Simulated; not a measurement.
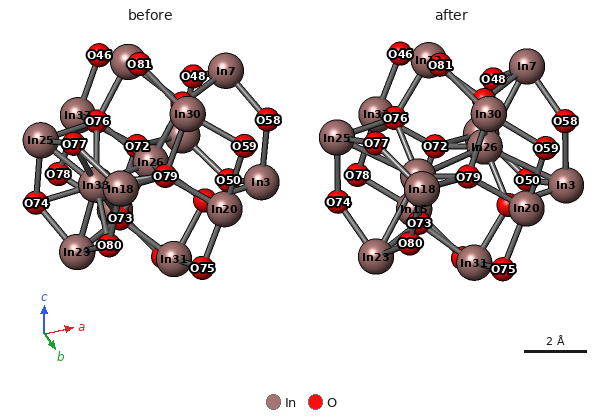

The structure of a defect cell of composition In₃₃O₄₈ before (left) and after (right) a relaxation, at one scale.

The picture is a ball-and-stick view of the atoms within 4.2 Å of the atom that moves most (axes of the cell of the calculation (origin shifted)), seen from a free direction.

Level of theory: DFT, PBEsol, PAW, plane waves. (plane-wave cutoff 420 eV; k-point mesh 1 × 1 × 1; mesh shifted by (0.25, 0.25, 0.25); collinear spin; atoms relaxed in a fixed cell; force threshold 0.03 eV/Å; at most 80 steps)

Question: What changed between the two?

Answer: The atom that moves furthest is an In atom (1.44 Å along [1 1 1]). By element the largest moves are In 1.44 Å, O 0.18 Å. The cell stays as it was. Among the contacts that change: In–O 2.153 → 3.271 Å, In–O 2.205 → 3.271 Å, In–In 3.892 → 2.948 Å, In–In 3.840 → 2.948 Å. Among the angles between lasting bonds that change: In–In–O 120.8° → 79.5°, In–O–In 126.6° → 86.4°, In–O–In 125.1° → 86.4°. After 11 geometry steps the energy has fallen by 5.445 eV per cell of the calculation. Largest force component: 5.4 eV/Å at the start, 0.0069 eV/Å at the end.

The PBEsol relaxation behind this (81 atoms in its input) needed 23 s of wall time on one NVIDIA GB300 GPU, with 8 threads of Arm Neoverse V2. The command was `dft run in.yaml --threads 8 --pin off --max-ram 118750MiB --runs-dir r --events-out ev --progress --plain --backend cuda --devices 0,`. The host was shared with other jobs. The program was a development build.
